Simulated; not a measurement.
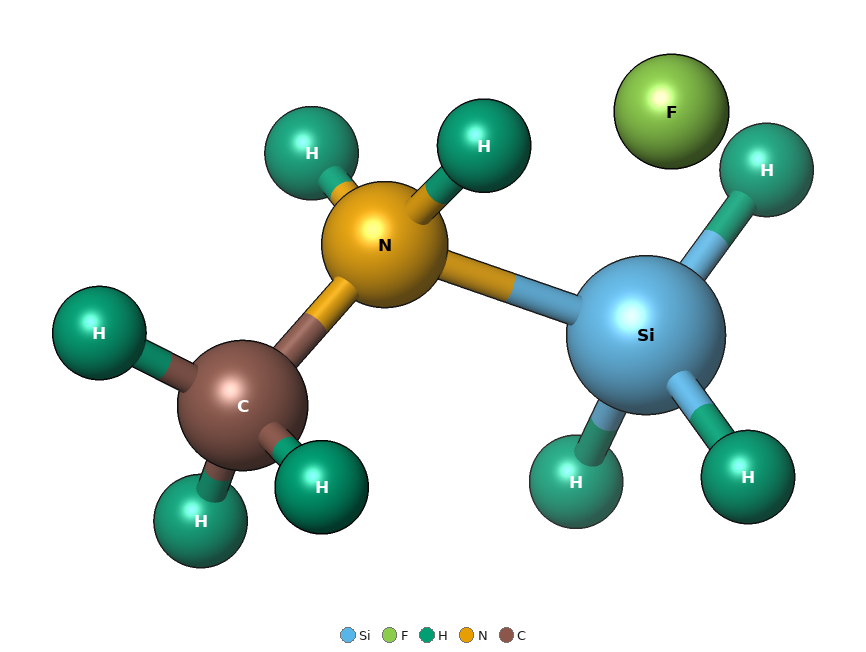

The structure as it stands in the input.

The calculation was set up as follows.

```yaml
crystal:
  periodic: [false, false, false]
  atoms:
    - {symbol: Si, position_ang: [-1.289256, 0.459402, -0.075777]}
    - {symbol: F, position_ang: [-1.092258, -0.805403, 1.708111]}
    - {symbol: H, position_ang: [-1.133635, 1.180225, -1.390499]}
    - {symbol: H, position_ang: [-1.157181, 1.534218, 0.925725]}
    - {symbol: H, position_ang: [-2.545967, -0.297146, -0.228400]}
    - {symbol: H, position_ang: [-0.160434, -0.987785, 0.894851]}
    - {symbol: N, position_ang: [0.215148, -0.608691, -0.151396]}
    - {symbol: C, position_ang: [1.506930, 0.075846, -0.201598]}
    - {symbol: H, position_ang: [0.142933, -1.317061, -0.873118]}
    - {symbol: H, position_ang: [1.586423, 0.740064, 0.658927]}
    - {symbol: H, position_ang: [1.604513, 0.672035, -1.110876]}
    - {symbol: H, position_ang: [2.322883, -0.645603, -0.155849]}
basis:
  gaussian: {orbitals: def2-TZVP}
hamiltonian: {xc: pbe0, dispersion: d4}
phonons: {temperatures: {t_min: 298.15, t_max: 900, t_step: 200}}
```

Command:

```sh
dft run in.yaml --threads 4 --pin off --events-out ev --progress --plain --max-ram 9574MiB
```

Result (its end):

```
mean field -13245.41583316 eV, -486.7600538034 hartree, gradient 2.1e-6 eV, S^2 0.000000; 0 other end points of the search recorded, 0 dependent functions left out
the calculation of the forces begins
reference -13245.41586384 eV, -486.7600549307 hartree; 22, 22 occupied and 156, 156 virtual orbitals, 1111 factors
these checks for a lower state are left out or cut short: stability, starts, cluster_reference, orbital_swaps, neighbouring_geometries, increment
1111 factors; their error is unknown
mean field -13245.41583529 eV, -486.7600538817 hartree, gradient 2.1e-6 eV, S^2 0.000000; 0 other end points of the search recorded, 0 dependent functions left out
the calculation of the forces begins
reference -13245.41586597 eV, -486.7600550091 hartree; 22, 22 occupied and 156, 156 virtual orbitals, 1111 factors
WARN: phonons: modes at or below zero, which the zero-point energy, F, S and C_V leave out: 1, the lowest at -572.14 cm⁻¹. A minimum has none, and a first-order saddle one
Total energy: -13245.58837608 eV, -486.7663946387 hartree
Atom 0 at    -1.289256     0.459402    -0.075777 Å, force     0.008322    -0.003807     0.002822 eV/Å
Atom 1 at    -1.092258    -0.805403     1.708111 Å, force    -0.001678     0.000667     0.003357 eV/Å
Atom 2 at    -1.133635     1.180225    -1.390499 Å, force    -0.000120     0.002387    -0.004636 eV/Å
Atom 3 at    -1.157181     1.534218     0.925725 Å, force     0.001158     0.000483     0.000816 eV/Å
Atom 4 at    -2.545967    -0.297146    -0.228400 Å, force    -0.004294    -0.002592    -0.003737 eV/Å
Atom 5 at    -0.160434    -0.987785     0.894851 Å, force     0.006982    -0.001255     0.003975 eV/Å
Atom 6 at     0.215148    -0.608691    -0.151396 Å, force    -0.014546     0.007949     0.001258 eV/Å
Atom 7 at     1.506930     0.075846    -0.201598 Å, force    -0.010622    -0.004973     0.004163 eV/Å
Atom 8 at     0.142933    -1.317061    -0.873118 Å, force    -0.000059    -0.002776    -0.004769 eV/Å
Atom 9 at     1.586423     0.740064     0.658927 Å, force    -0.001496     0.008140     0.013839 eV/Å
Atom 10 at     1.604513     0.672035    -1.110876 Å, force    -0.000473     0.010600    -0.017089 eV/Å
Atom 11 at     2.322883    -0.645603    -0.155849 Å, force     0.016827    -0.014822     0.000001 eV/Å
Dipole moment:     0.655994    -0.049024    -0.621121 e Å
Vibrations: -572.14 113.48 173.85 231.43 339.36 499.45 565.29 621.00 694.99 748.85 837.63 960.90 999.82 1040.28 1074.16 1113.06 1164.92 1353.77 1457.96 1492.73 1504.30 1566.56 1942.17 2109.47 2263.93 2294.02 3063.68 3139.85 3155.21 3553.99 cm⁻¹, zero-point energy 2.484402 eV
```

Timing: the PBE0-D4/def2-TZVP vibrational analysis behind this (12 atoms in its input) needed 97 s of wall time on 4 threads of Arm Neoverse V2. The host was shared with other jobs. The program was a development build.
